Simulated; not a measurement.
**CH₄O₄W: density, localisation and related maps**

```yaml
atoms:
  - { symbol: C, position_ang: [-0.1897, -1.4962, 1.2277] }
  - { symbol: O, position_ang: [0.2536, -0.2685, 0.7221] }
  - { symbol: O, position_ang: [-0.4402, 0.1953, -2.0579] }
  - { symbol: O, position_ang: [-1.2554, 2.0476, -0.2101] }
  - { symbol: O, position_ang: [1.6102, 1.9709, -0.9207] }
  - { symbol: W, position_ang: [0.0235, 0.9957, -0.6240] }
  - { symbol: H, position_ang: [-1.1017, -1.3544, 1.8298] }
  - { symbol: H, position_ang: [-0.4048, -2.2045, 0.4107] }
  - { symbol: H, position_ang: [0.5963, -1.9215, 1.8703] }
  - { symbol: H, position_ang: [1.7556, 2.9224, -0.9213] }
```

Geometry: PBE0-D4/def2-SVP; core potentials replace the inner electrons of W.

Level of theory: isolated molecule in a Gaussian basis; Kohn-Sham density functional theory, functional PBE0.

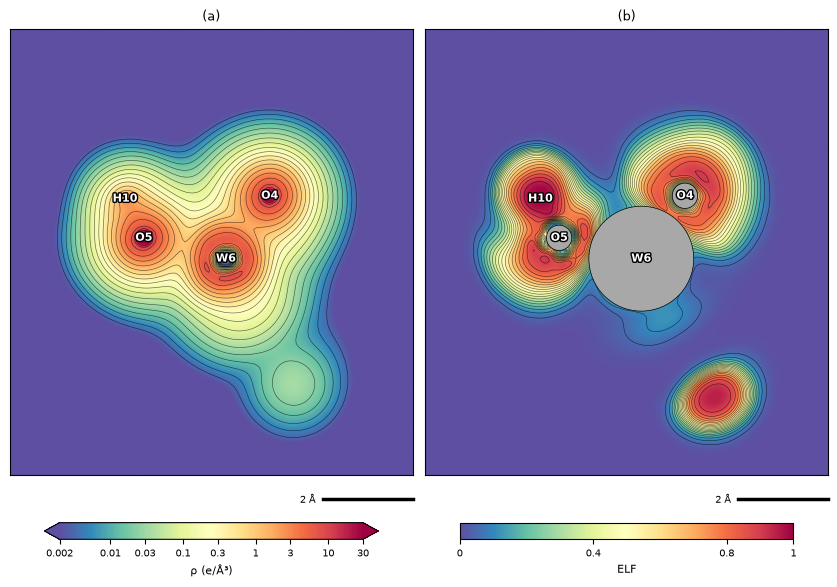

Figure 1. (a) electron density; (b) ELF on the plane of atoms W6, O5 and H10. Grey discs cover the atomic cores in the ELF map.

Question: Describe what can be read from this map.

Answer: The section cuts through O, W and H sites.
W–O (1.71 Å): ρ at the midpoint is about 1.8 e/Å³; the ELF peaks at about 0.80 in the valence shell of O, 0.5 Å from its nucleus, and drops to about 0.35 between the two atoms.
O–H (0.96 Å): ρ is about 3.7 e/Å³ halfway; the ELF climbs to about 1 towards the hydrogen, as it does in any bond to H; an ordinary covalent bond to hydrogen.
W–O (1.89 Å): the density is about 1.1 e/Å³ at the midpoint; the ELF peaks at about 0.85 in the valence shell of O, 0.5 Å from its nucleus, and drops to about 0.25 between the two atoms.

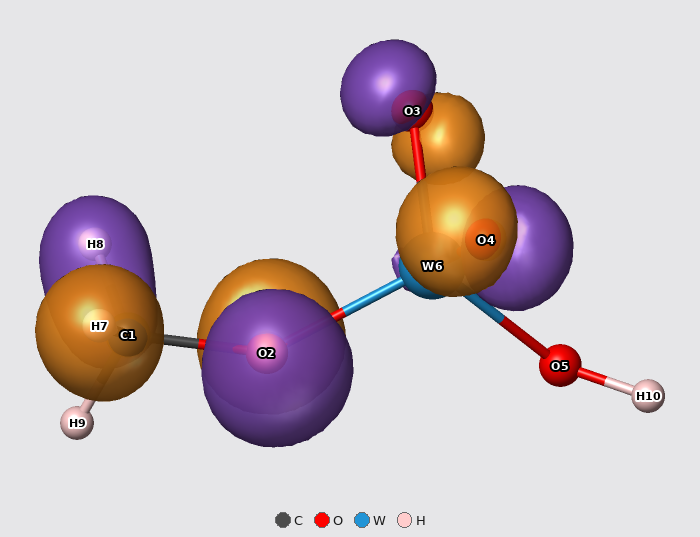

Figure 2. The HOMO−1 at ±0.15 Å⁻³ᐟ² (orange and purple are the two phases), seen at a tilt.

Question: Where does this orbital lie, and at what energy?

Answer: It lies mainly on O2 (about 40 %), O4 (about 20 %), C1 (about 10 %), O3 (about 10 %), W6 (about 5 %) and H7 (about 5 %). Its energy is −9.12 eV.

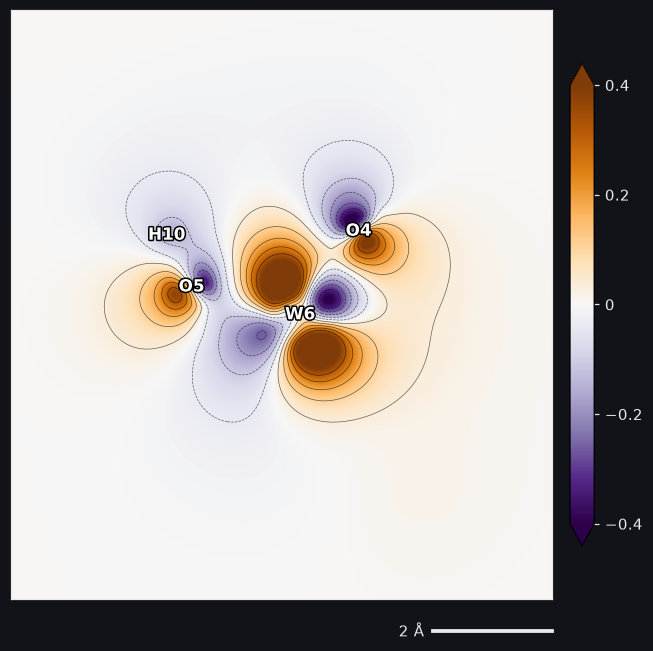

Figure 3. One frontier orbital on the plane of atoms O4, W6 and O5 (values in Å⁻³ᐟ²; the overall sign is arbitrary).

Question: Which orbital is it: HOMO or LUMO?

Answer: The LUMO, at −1.55 eV. Its weight (Hirshfeld) is mainly on W6 (about 60 %), O3 (about 10 %), O4 (about 10 %), O2 (about 10 %) and O5 (about 10 %).

The run behind this (10 atoms in its input) took 3.3 s on 2 threads of AMD EPYC 9R45 (Zen 5). Launch command: `dft run input.yaml --threads 2 --pin off --max-ram 5220MiB --events-out events.jsonl --progress --plain --runs-dir runs`. The host was shared with other jobs. The program was a development build.
